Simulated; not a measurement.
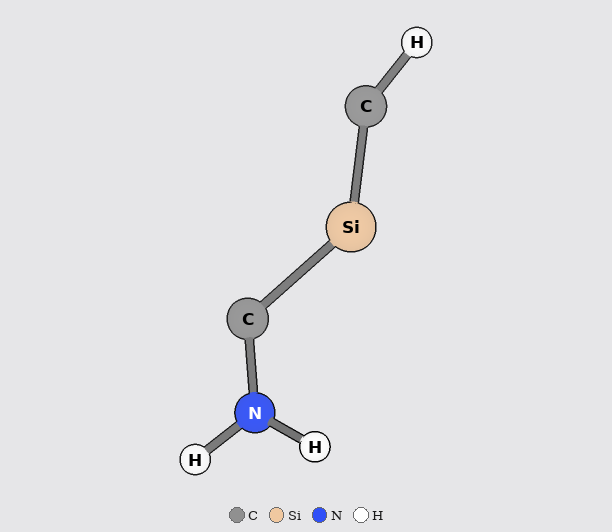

Simulated data, not a measurement (program: the program).

A ball-and-stick model of a molecule.

Which formula does it have?

C₂H₃NSi, 7 atoms: 2 carbon, 3 hydrogen, 1 nitrogen and 1 silicon.

How many atoms are distinct by symmetry?

7: 1 C, 1 Si, 1 N, 1 C, 1 H, 1 H, 1 H.

Give the symmetry (Schoenflies symbol).

Cs.

A run of the PBE0-D4/def2-TZVP calculation behind this (7 atoms in its input) took 42 s on 2 threads of Intel Xeon Platinum 8175M. The host was shared with other jobs. The program was a development build.
